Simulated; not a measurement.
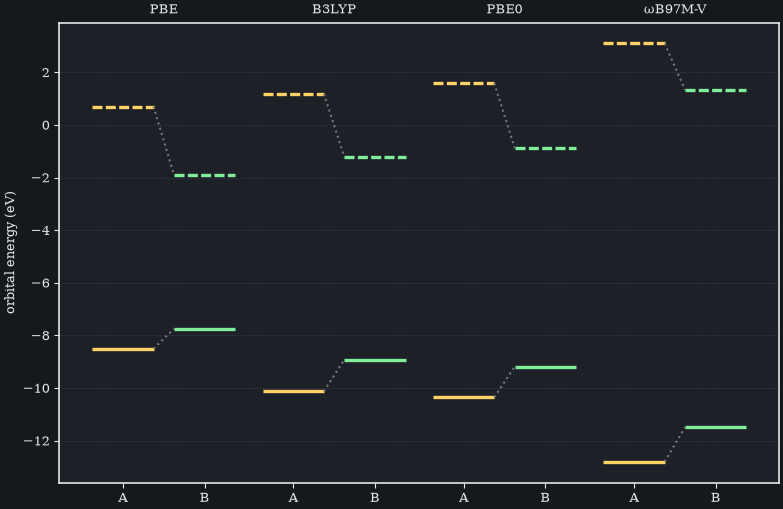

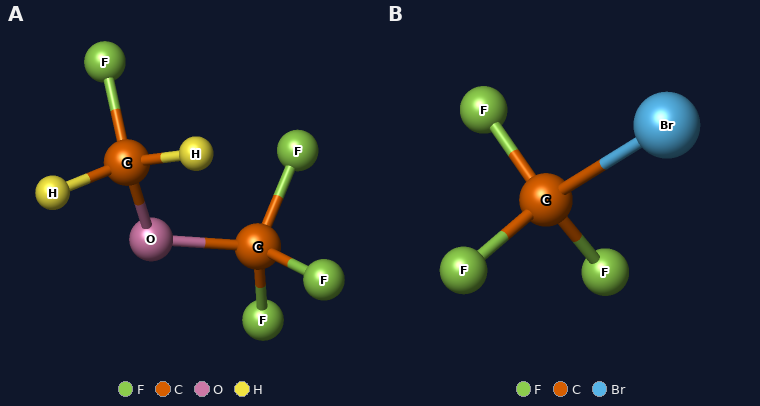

One change: A, C₂H₂F₄O (SMILES FCOC(F)(F)F), becomes B, CBrF₃ (SMILES FC(F)(F)Br). CH₂FO (bound through O) on C is replaced by Br. HOMO (solid) and LUMO (dashed) computed in def2-TZVPP at PBE0-D4/def2-TZVP geometries, both minima by their frequencies, gas phase. Empty levels above zero depend strongly on the basis.

What does the change do to HOMO and LUMO?

PBE: the HOMO rises by 0.75 eV, the LUMO falls by 2.59 eV, and the separation goes from 9.20 to 5.86 eV. B3LYP: the HOMO rises by 1.21 eV, the LUMO falls by 2.40 eV, and the separation goes from 11.31 to 7.70 eV. PBE0: the HOMO rises by 1.17 eV, the LUMO falls by 2.46 eV, and the separation goes from 11.93 to 8.31 eV. ωB97M-V: the HOMO rises by 1.32 eV, the LUMO falls by 1.78 eV, and the separation goes from 15.90 to 12.80 eV.

Do the functionals agree on the effect?

They agree on the direction for both levels; the HOMO shift lies between 0.75 and 1.32 eV and the LUMO shift between −2.59 and −1.78 eV, while the separations themselves differ by up to 6.9 eV between functionals.

Note: one conformer of each flexible molecule.
